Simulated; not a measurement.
# What SrSe4S (built on the sites of a database entry of SrSO4) distorts into, part 2 of 3

Wanted: the energy along a soft mode of SrSe4S (built on the sites of a database entry of SrSO4) and the structure at the end.

DFT PBE, scalar-relativistic, plane waves, norm-conserving pseudopotentials.

So far. Step 4 (The mode frozen in, largest atomic shift 0.6 Å): The run ends at a pressure of 1.11 GPa, with forces up to 0.46 eV/Å. Step 5 (Energy along the mode, all amplitudes (two of the runs …): The lowest of the steps tried is the last one, at 0.6 Å, 45.8 meV/atom below the parent; the bottom of the well need not coincide with a step.

The structure was built from a prototype and need not be the compound's stable phase.

### Step 6. Relaxation from the frozen mode

Starting from the lowest point found, all atoms and the cell are let go, so that strain and other modes of the same symmetry can join in.

Contents of input.yaml:

```yaml
crystal:
  lattice:
    - [0.0, 4.7595965469, 4.7595965469]
    - [4.7595965469, 0.0, 4.7595965469]
    - [4.7595965469, 4.7595965469, 0.0]
  atoms:
    - { symbol: Sr, position: [0.6091721193, 0.4636092936, 0.4636092936] }
    - { symbol: S, position: [-0.0094519351, 0.003150645, 0.003150645] }
    - { symbol: Se, position: [0.8179597673, 0.8880972061, 0.8880972061] }
    - { symbol: Se, position: [0.4288291348, 0.8570569551, 0.8570569551] }
    - { symbol: Se, position: [0.8179597673, 0.4058458205, 0.8880972061] }
    - { symbol: Se, position: [0.8179597673, 0.8880972061, 0.4058458205] }
kpoints:
  mp_grid: { grid: [8, 8, 8] }
hamiltonian:
  xc: pbe
  pseudopotentials: { kind: nc }
scf:
  occupations: { method: methfessel_paxton, width: 0.2 }
output:
  forces: true
  stress: true
  eigenvalues: true
relax:
  adjacent_minimum: "off"
  f_tol: 0.002
  max_steps: 120
  cell: { stress_tol: 0.03 }
```

Launch:

```
> dft run input.yaml --threads 8 --pin off --max-ram 14336MiB --backend cpu --events-out ev --progress --plain --runs-dir out
```

Numbers of over 12 decimals in the logs are rounded to 6 here.

The log of the run:

```text
[...]
Crystal: 6 atoms, lattice volume = 215.646 Å³
Basis set: ecut = 1170.089609 eV, 19603 PW (Γ), exchange–correlation on 160×160×160 points (8 copies of the dense FFT grid, shifted against one another)
Bands: 48, of which v1, the nominal top of the filled ones, is band 40 counted from 1 (39 counted from 0)
Symmetry: 6 space group operations
[...]
k-points: 65 of 512 (time reversal used)
[...]
SCF iter   1: F=—  HF=-14429.952133 eV  |F-HF|=—  |Δ(HF+E_count)|=         —  Δρ=3.64e-2  dr2=7.13e0  ethr=3.10e-3  ⟨swp⟩=7.8  Hψ=13899  notcnv=0
[...]
SCF iter   9: F=-14427.826975 eV  HF=-14427.826975 eV  |F-HF|=4.80e-10  |Δ(HF+E_count)|=   7.54e-9  S|Δr|=    0.00e0  Δρ=1.17e-6  dr2=2.13e-9  ethr=1.25e-10  ⟨swp⟩=17.6  Hψ=19175  notcnv=0
SCF 1 converged in 9 iterations: F = -14427.826975 eV  dr2 = 2.13e-9
relax step   1: F+E_penalty+E_count = -14427.82697454 eV  Δ(F+E_penalty+E_count) = +0.000e0 eV  max|allowed force component| = 2.984e-1 eV/Å  Δτ_max = 0.0000 Å  P = +1.109 GPa  Ω = 215.646 Å³  (9 SCF iters, dr2 threshold 1.00e-7 eV, accepted)
Crystal: 6 atoms, lattice volume = 220.604 Å³
Basis set: ecut = 1170.089609 eV, 19999 PW (Γ), exchange–correlation on 160×160×160 points (8 copies of the dense FFT grid, shifted against one another)
[...]
iter 1 solved again at ethr=1.77e-4 eV; its pass at ethr=3.10e-3 eV (dr2=1.42e-1 eV) is discarded
[...]
SCF iter   6: F=-14427.961094 eV  HF=-14427.961094 eV  |F-HF|=3.84e-7  |Δ(HF+E_count)|=   9.72e-7  S|Δr|=    0.00e0  Δρ=1.21e-5  dr2=5.73e-7  ethr=7.50e-10  ⟨swp⟩=11.3  Hψ=17840  notcnv=0
SCF 2 converged in 6 iterations: F = -14427.961094 eV  dr2 = 5.73e-7
relax step   2: F+E_penalty+E_count = -14427.96109377 eV  Δ(F+E_penalty+E_count) = -1.341e-1 eV  max|allowed force component| = 2.382e-1 eV/Å  Δτ_max = 0.1950 Å  P = +0.504 GPa  Ω = 220.604 Å³  energy of the carried Pulay correction = -1.773e-4 eV  (6 SCF iters, dr2 threshold 6.00e-7 eV, accepted)
Crystal: 6 atoms, lattice volume = 224.589 Å³
Basis set: ecut = 1170.089609 eV, 20329 PW (Γ), exchange–correlation on 160×160×160 points (8 copies of the dense FFT grid, shifted against one another)
[...]
SCF iter   7: F=-14428.089180 eV  HF=-14428.089181 eV  |F-HF|=3.24e-8  |Δ(HF+E_count)|=   5.81e-8  S|Δr|=    0.00e0  Δρ=4.80e-6  dr2=5.27e-8  ethr=7.50e-10  ⟨swp⟩=9.4  Hψ=16112  notcnv=0
SCF 3 converged in 7 iterations: F = -14428.089180 eV  dr2 = 5.27e-8
relax step   3: F+E_penalty+E_count = -14428.08918048 eV  Δ(F+E_penalty+E_count) = -1.281e-1 eV  max|allowed force component| = 2.213e-1 eV/Å  Δτ_max = 0.1952 Å  P = +0.394 GPa  Ω = 224.589 Å³  energy of the carried Pulay correction = -3.169e-4 eV  (7 SCF iters, dr2 threshold 6.00e-7 eV, accepted)
[... from here on, the SCF cycles and remarks between the steps are left out ...]
relax step   4: F+E_penalty+E_count = -14428.19609832 eV  Δ(F+E_penalty+E_count) = -1.069e-1 eV  max|allowed force component| = 7.045e-2 eV/Å  Δτ_max = 0.1910 Å  P = +0.570 GPa  Ω = 231.115 Å³  energy of the carried Pulay correction = -5.402e-4 eV  (7 SCF iters, dr2 threshold 6.00e-7 eV, accepted)
relax step   5: F+E_penalty+E_count = -14428.21211338 eV  Δ(F+E_penalty+E_count) = -1.602e-2 eV  max|allowed force component| = 1.688e-1 eV/Å  Δτ_max = 0.2000 Å  P = -0.631 GPa  Ω = 244.229 Å³  energy of the carried Pulay correction = -9.697e-4 eV  (7 SCF iters, dr2 threshold 6.00e-7 eV, accepted)
relax step   6: F+E_penalty+E_count = -14428.22787950 eV  Δ(F+E_penalty+E_count) = -1.577e-2 eV  max|allowed force component| = 7.631e-2 eV/Å  Δτ_max = 0.0408 Å  P = -0.091 GPa  Ω = 241.646 Å³  energy of the carried Pulay correction = -8.870e-4 eV  (6 SCF iters, dr2 threshold 6.00e-7 eV, accepted)
relax step   7: F+E_penalty+E_count = -14428.23044680 eV  Δ(F+E_penalty+E_count) = -2.567e-3 eV  max|allowed force component| = 2.545e-2 eV/Å  Δτ_max = 0.0205 Å  P = +0.044 GPa  Ω = 240.271 Å³  energy of the carried Pulay correction = -8.427e-4 eV  (6 SCF iters, dr2 threshold 3.64e-7 eV, accepted)
relax step   8: F+E_penalty+E_count = -14428.23110972 eV  Δ(F+E_penalty+E_count) = -6.629e-4 eV  max|allowed force component| = 1.455e-2 eV/Å  Δτ_max = 0.0072 Å  P = -0.006 GPa  Ω = 240.637 Å³  energy of the carried Pulay correction = -8.545e-4 eV  (6 SCF iters, dr2 threshold 4.05e-8 eV, accepted)
relax step   9: F+E_penalty+E_count = -14428.23114061 eV  Δ(F+E_penalty+E_count) = -3.090e-5 eV  max|allowed force component| = 1.630e-2 eV/Å  Δτ_max = 0.0066 Å  P = -0.059 GPa  Ω = 241.386 Å³  energy of the carried Pulay correction = -8.787e-4 eV  (6 SCF iters, dr2 threshold 1.32e-8 eV, accepted)
relax step  10: F+E_penalty+E_count = -14428.23134304 eV  Δ(F+E_penalty+E_count) = -2.024e-4 eV  max|allowed force component| = 1.536e-3 eV/Å  Δτ_max = 0.0065 Å  P = -0.002 GPa  Ω = 241.147 Å³  energy of the carried Pulay correction = -8.710e-4 eV  (6 SCF iters, dr2 threshold 1.66e-8 eV, accepted)
relax step  11: F+E_penalty+E_count = -14428.23892191 eV  Δ(F+E_penalty+E_count) = -7.579e-3 eV  max|allowed force component| = 1.544e-3 eV/Å  Δτ_max = 0.0000 Å  P = +0.125 GPa  Ω = 241.147 Å³  stress off target by 2.06e-1 GPa  SCF on the basis re-selected at this cell (its energy is not comparable with the rows above)  (6 SCF iters)
relax step  12: F+E_penalty+E_count = -14428.24112687 eV  Δ(F+E_penalty+E_count) = -2.205e-3 eV  max|allowed force component| = 9.531e-3 eV/Å  Δτ_max = 0.0113 Å  P = +0.054 GPa  Ω = 243.384 Å³  energy of the carried Pulay correction = -7.847e-5 eV  (6 SCF iters, dr2 threshold 1.06e-7 eV, accepted)
relax step  13: F+E_penalty+E_count = -14428.24210597 eV  Δ(F+E_penalty+E_count) = -9.791e-4 eV  max|allowed force component| = 2.809e-3 eV/Å  Δτ_max = 0.0160 Å  P = -0.005 GPa  Ω = 246.092 Å³  energy of the carried Pulay correction = -2.000e-4 eV  (7 SCF iters, dr2 threshold 2.63e-8 eV, accepted)
relax step  14: F+E_penalty+E_count = -14428.24215924 eV  Δ(F+E_penalty+E_count) = -5.327e-5 eV  max|allowed force component| = 2.648e-3 eV/Å  Δτ_max = 0.0044 Å  P = -0.002 GPa  Ω = 246.457 Å³  energy of the carried Pulay correction = -2.188e-4 eV  (7 SCF iters, dr2 threshold 4.93e-10 eV, accepted)
relax step  15: F+E_penalty+E_count = -14428.24214898 eV  Δ(F+E_penalty+E_count) = +1.026e-5 eV  max|allowed force component| = 6.159e-3 eV/Å  Δτ_max = 0.0015 Å  P = +0.014 GPa  Ω = 246.554 Å³  energy of the carried Pulay correction = -2.239e-4 eV  (7 SCF iters, dr2 threshold 4.38e-10 eV, rejected (line search))
relax step  16: F+E_penalty+E_count = -14428.24216360 eV  Δ(F+E_penalty+E_count) = -4.353e-6 eV  max|allowed force component| = 3.690e-4 eV/Å  Δτ_max = 0.0006 Å  P = -0.000 GPa  Ω = 246.506 Å³  energy of the carried Pulay correction = -2.213e-4 eV  (7 SCF iters, accepted)
[...]
SCF iter   1: F=—  HF=-14428.241871 eV  |F-HF|=—  |Δ(HF+E_count)|=         —  Δρ=3.40e-5  dr2=2.41e-7  ethr=2.56e-6  ⟨swp⟩=3.3  Hψ=23157  notcnv=0
eigensolver tolerance schedule: the retry pair's looser diagonalisation over-reported the residual by 8514.22 of it (diagonalisation noise at an unbounded share of the residual, at the tolerance the schedule requests for it); recorded, not acted on — ethr = c·dr2/N_el stays at c = 1.0e-1
[...]
SCF iter   2: F=—  HF=-14428.242495 eV  |F-HF|=—  |Δ(HF+E_count)|=   6.24e-4  S|Δr|=    0.00e0  Δρ=1.07e-5  dr2=6.34e-8  ethr=3.01e-10  ⟨swp⟩=4.0  Hψ=9241  notcnv=0
[...]
SCF iter   5: F=-14428.242495 eV  HF=-14428.242495 eV  |F-HF|=1.82e-11  |Δ(HF+E_count)|=  1.82e-12  S|Δr|=    0.00e0  Δρ=9.87e-8  dr2=1.82e-11  ethr=1.00e-12  ⟨swp⟩=12.3  Hψ=20336  notcnv=0
SCF 17 converged in 5 iterations: F = -14428.242495 eV  dr2 = 1.82e-11
relax step  17: F+E_penalty+E_count = -14428.24249530 eV  Δ(F+E_penalty+E_count) = -3.317e-4 eV  max|allowed force component| = 3.718e-4 eV/Å  Δτ_max = 0.0000 Å  P = +0.002 GPa  Ω = 246.506 Å³  stress off target by 1.26e-2 GPa  SCF on the basis re-selected at this cell (its energy is not comparable with the rows above)  (5 SCF iters)
[...]
SCF converged after 5 iterations
[...]
Free energy (F): -14428.242495 eV
[...]
Internal energy: -14428.243699 eV  (E = F + TS)
E sigma→0 (E₀):  -14428.242796 eV
Entropy (-TS):   0.001203 eV (0.201 meV/atom)
Fermi energy:    3.893431 eV
[...]
--- Forces (eV/Å), atoms counted from 1 ---
  atom   1  Sr    -0.00005386     0.00005386     0.00005386
  atom   2  S      0.00027076    -0.00027076    -0.00027076
  atom   3  Se     0.00027806     0.00037176     0.00037176
  atom   4  Se     0.00024858    -0.00024858    -0.00024858
  atom   5  Se    -0.00037176     0.00037176    -0.00027806
  atom   6  Se    -0.00037176    -0.00027806     0.00037176
  max |Σ_I F_I| component: 1.37e-8 eV/Å
--- Stress (GPa, compression-positive) ---
        0.002395      -0.005099      -0.005099
       -0.005099       0.002395       0.005099
       -0.005099       0.005099       0.002395
  P = ⅓ Tr σ = 0.0024 GPa (0.024 kbar)
--- Band table (eV; the first three rows and the last of 65) ---
  k-point 0: bands = [... 36 lower, 2.3585, 2.7553, 3.4433, 3.8642, 3.8642, 5.2907, 6.2574, 6.2574, ... 4 higher]
  k-point 1: bands = [... 36 lower, 2.3242, 2.6919, 3.2776, 3.8596, 3.8923, 5.3748, 6.2842, 6.2891, ... 4 higher]
  k-point 2: bands = [... 36 lower, 2.2745, 2.4461, 3.0188, 3.9390, 3.9544, 5.4436, 6.3268, 6.4070, ... 4 higher]
  k-point 64: bands = [... 36 lower, 2.0549, 3.3906, 3.4483, 3.6516, 3.6516, 5.7133, 5.9595, 6.7350, ... 4 higher]
--- Relaxed structure (15 steps of the walk, 14 accepted, 2 SCFs on fresh bases) ---
  F+E_penalty+E_count = -14428.24249530 eV   max|allowed force component| = 3.718e-4 eV/Å   (the final SCF, on the basis selected at the relaxed cell)
  cell:  # Å, volume = 246.5058 Å³
    - [-0.177651, 5.066988, 5.066988]
    - [4.889337, 0.0, 4.889337]
    - [4.889337, 4.889337, -4.163336342344337e-17]
  atoms:
    - { symbol: Sr, position: [0.748604, 0.417132, 0.417132] }
    - { symbol: S, position: [-0.059345, 0.019782, 0.019782] }
    - { symbol: Se, position: [0.776500, 0.899980, 0.899980] }
    - { symbol: Se, position: [0.463671, 0.845443, 0.845443] }
    - { symbol: Se, position: [0.776500, 0.423541, 0.899980] }
    - { symbol: Se, position: [0.776500, 0.899980, 0.423541] }
```

Wall time 2.8 min (8 threads of AMD EPYC 9R45 (Zen 5), shared host); peak memory 3.6 GiB.

Relaxation path:

```csv
step,energy less that of the first step (eV),largest force component (eV/Å),pressure (GPa),volume (Å³)
1,0.0000,0.2984,1.11,215.65
2,-0.1341,0.2382,0.50,220.60
3,-0.2622,0.2213,0.39,224.59
4,-0.3691,0.0704,0.57,231.12
5,-0.3851,0.1688,-0.63,244.23
6,-0.4009,0.0763,-0.09,241.65
7,-0.4035,0.0255,0.04,240.27
8,-0.4041,0.0146,-0.01,240.64
9,-0.4042,0.0163,-0.06,241.39
10,-0.4044,0.0015,0.00,241.15
11*,-0.4119,0.0015,0.12,241.15
12,-0.4142,0.0095,0.05,243.38
13,-0.4151,0.0028,0.00,246.09
14,-0.4152,0.0026,0.00,246.46
15,-0.4152,0.0062,0.01,246.55
16,-0.4152,0.0004,0.00,246.51
17*,-0.4155,0.0004,0.00,246.51
```

Relaxation steps marked * repeat the geometry before them on a plane-wave basis chosen anew for their cell, so energy and pressure can jump there. Relaxation step 15 was tried and not accepted.

Forces are held to the 6 operations that the run works with; a distortion that breaks them can't arise in this run.

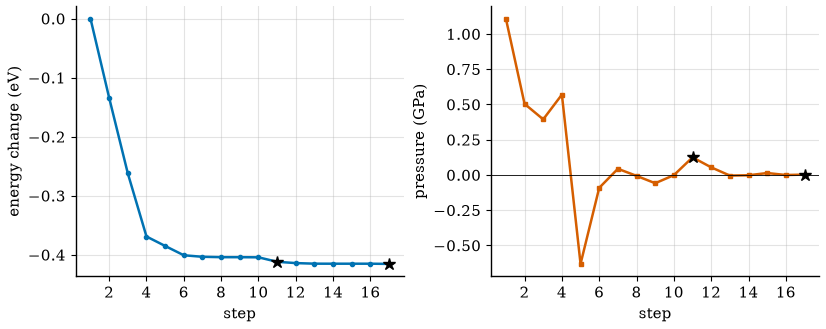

Energy and pressure along the relaxation. Stars mark steps on a basis chosen anew.

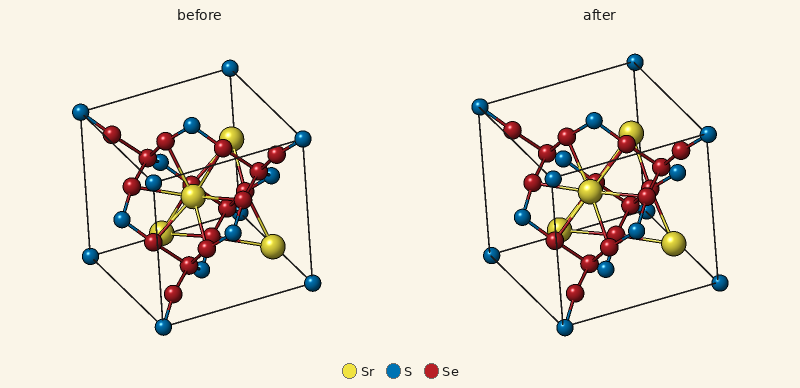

Before and after, at one scale. Bonds to atoms that aren't drawn are left out.

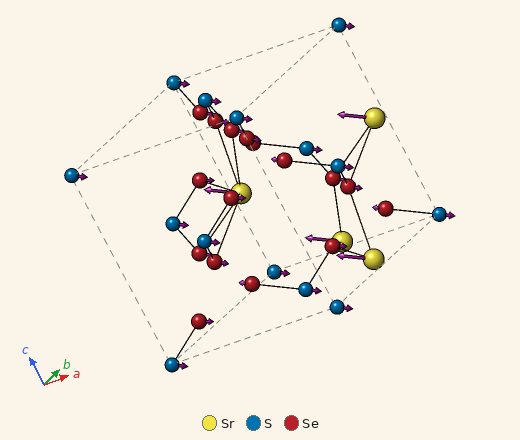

Displacements in the relaxation, exaggerated, measured against the changing cell; the longest in the cell stands for 0.83 Å. Bonds to atoms that aren't drawn are left out. Some periodic images of atoms are drawn too.

```
conventional cell, symmetrised  before   after   change
                         a (Å)   6.731   6.915   +2.7 %
                         b (Å)   6.731   6.915   +2.7 %
                         c (Å)  16.488  17.860   +8.3 %
              volume (Å³/atom)   35.94   41.08  +14.3 %
```

The atoms that moved most (Å, as changes of fractional coordinates times the final cell):

| atom | dx | dy | dz | length |
| --- | --- | --- | --- | --- |
| Sr1 | -0.479 | 0.479 | 0.479 | 0.830 |
| S2 | 0.171 | -0.171 | -0.171 | 0.297 |
| Se5 | 0.152 | -0.152 | -0.124 | 0.248 |
| Se6 | 0.152 | -0.124 | -0.152 | 0.248 |
| Se3 | 0.124 | -0.152 | -0.152 | 0.248 |
| Se4 | -0.120 | 0.120 | 0.120 | 0.207 |

Final coordinates:

```xyz
6
Lattice="-0.1777 5.0670 5.0670 4.8893 0.0000 4.8893 4.8893 4.8893 0.0000" Properties=species:S:1:pos:R:3 pbc="T T T"
Sr    3.9460    5.8327    5.8327
S     0.2040   -0.2040   -0.2040
Se    8.6627    8.3348    8.3348
Se    8.1849    6.4831    6.4831
Se    6.3332    8.3348    6.0054
Se    6.3332    6.0054    8.3348
```

This step gave:

```
pressure        : 0.002395 GPa
volume per atom : 41.08 Å³
```

The distorted start has space group R3m; the relaxation ends in R3m.

### Step 7. The new phase in its own primitive cell

The relaxed structure is symmetrised, reduced to its primitive cell and relaxed tightly, as its phonons need.

Contents of input.yaml:

```yaml
crystal:
  lattice:
    - [3.4572832711, 1.9960634272, 5.9534201753]
    - [-3.4572832711, 1.9960634272, 5.9534201753]
    - [0.0, -3.9921268544, 5.9534201753]
  atoms:
    - { symbol: Sr, position: [0.4171320203, 0.4171320203, 0.4171320203] }
    - { symbol: S, position: [0.0197816209, 0.0197816209, 0.0197816209] }
    - { symbol: Se, position: [0.8999795491, 0.8999795491, 0.4235412495] }
    - { symbol: Se, position: [0.8454431373, 0.8454431373, 0.8454431373] }
    - { symbol: Se, position: [0.8999795491, 0.4235412495, 0.8999795491] }
    - { symbol: Se, position: [0.4235412495, 0.8999795491, 0.8999795491] }
kpoints:
  mp_grid: { grid: [6, 6, 6] }
hamiltonian:
  xc: pbe
  pseudopotentials: { kind: nc }
scf:
  occupations: { method: methfessel_paxton, width: 0.2 }
output:
  forces: true
  stress: true
  eigenvalues: true
relax:
  adjacent_minimum: "off"
  f_tol: 0.001
  max_steps: 60
  cell: { stress_tol: 0.01 }
```

The log of the run:

```text
[...]
Crystal: 6 atoms, lattice volume = 246.506 Å³
Basis set: ecut = 1170.089609 eV, 22383 PW (Γ), exchange–correlation on 160×160×160 points (8 copies of the dense FFT grid, shifted against one another)
Bands: 48, of which v1, the nominal top of the filled ones, is band 40 counted from 1 (39 counted from 0)
Symmetry: 6 space group operations
[...]
- [3.456859, 1.995818, 5.962332]
    - [-3.456859, 1.995818, 5.962332]
    - [3.027559928929324e-19, -3.991637, 5.962332]
  atoms:
    - { symbol: Sr, position: [0.417123, 0.417123, 0.417123] }
    - { symbol: S, position: [0.019856, 0.019856, 0.019856] }
    - { symbol: Se, position: [0.899989, 0.899989, 0.423579] }
    - { symbol: Se, position: [0.845322, 0.845322, 0.845322] }
    - { symbol: Se, position: [0.899989, 0.423579, 0.899989] }
    - { symbol: Se, position: [0.423579, 0.899989, 0.899989] }
[key lines of the parts left out:]
SCF converged after 10 iterations
Free energy (F): -14428.242404 eV
Fermi energy:    3.882903 eV
P = ⅓ Tr σ = 0.0004 GPa (0.004 kbar)
```

Run time: 39 s. Hardware: 8 threads; peak memory 2.9 GiB; 4.9 min of CPU time.

Relaxation path:

```
step  energy less that of the first step (eV)  largest force component (eV/Å)  pressure (GPa)  volume (Å³)
   1                                   0.0000                          0.0012            0.00       246.51
   2                                   0.0000                          0.0020            0.00       246.61
   3                                   0.0000                          0.0014            0.00       246.79
   4                                   0.0000                          0.0051           -0.01       246.86
   5                                   0.0000                          0.0001            0.00       246.81
  6*                                   0.0000                          0.0001            0.00       246.81
```

Relaxation steps marked * repeat the geometry before them on a plane-wave basis chosen anew for their cell, so energy and pressure can jump there. Relaxation step 4 was tried and not accepted.

The run keeps the 6 symmetry operations that it works with, so distortions that break them were not tested.

```
conventional cell, symmetrised  before   after  change
                         a (Å)   6.915   6.914  -0.0 %
                         b (Å)   6.915   6.914  -0.0 %
                         c (Å)  17.860  17.887  +0.1 %
              volume (Å³/atom)   41.08   41.14  +0.1 %
```

This step gave:

```
pressure        : 3.74e-4 GPa
volume per atom : 41.14 Å³
```

The largest force component left is 0.11 meV/Å and the pressure is 0.000 GPa, within the tolerances set. The cell now holds 41.14 Å³/atom.

(Part 2 of 3 ends here.)

[Logs are printed without paths, hosts, clocks, repeated set-up lines and the standing remarks that a program may print on its own settings, such as how far it seeks lower states.]

[Hosts, paths, dates, database ids (printed as entryN), source tags and the programs' standing remarks are cut or masked in the printed files.]
